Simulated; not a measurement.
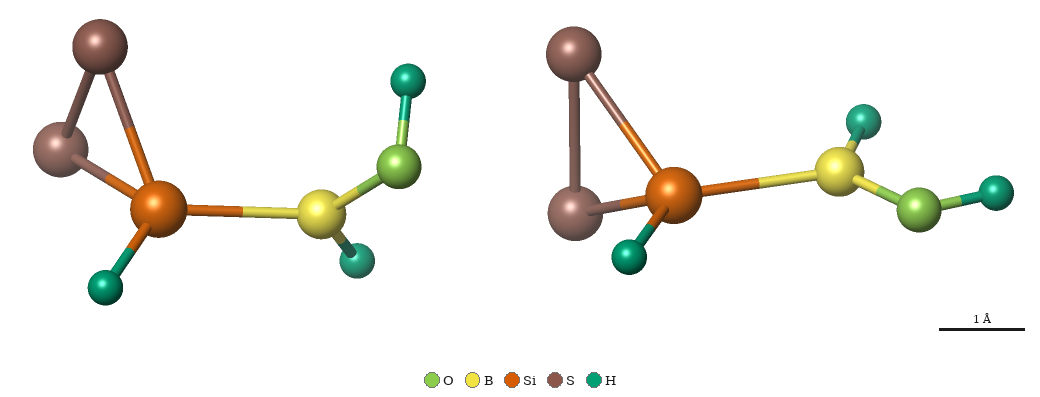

Two geometries of BSiH$_{3}$S$_{2}$O (coarse preliminary run), drawn at one scale. One is the start of a relaxation, the other its converged end. The picture is a ball-and-stick view, seen face on.

All numbers below come from an electronic-structure code, RKS PBE-D4/def2-SVP. Set-up: force threshold 0.03 eV/Å; at most 200 steps.

Q: Which geometry has the lower energy?

A: The right one is the relaxed one. The start comes from a force field. The largest move after the best rigid fit is that of an H atom, 1.65 Å. By element the largest moves are H 1.65 Å, S 0.80 Å, O 0.51 Å, B 0.51 Å, Si 0.20 Å. Among the contacts that change: S–Si 2.037 → 2.150 Å, H–O 1.066 → 0.976 Å, S–S 2.103 → 2.190 Å, B–O 1.424 → 1.356 Å. Among the angles between lasting bonds that change: B–O–H 103.7° → 112.9°, Si–B–H 120.6° → 117.2°, O–B–H 119.4° → 122.5°. Among other motions, torsion angles change about B–O by about 90°, B–Si by about 80°. The energy falls by 29.6 kcal/mol in 21 accepted moves (23 points after the start). The largest force component goes from 2.9 to 0.0057 eV/Å. The line search rejected the trial steps at points 7, 15 of the run, counted from 0. Cost: 38 s on 2 threads of Arm Neoverse V2, on a shared host.
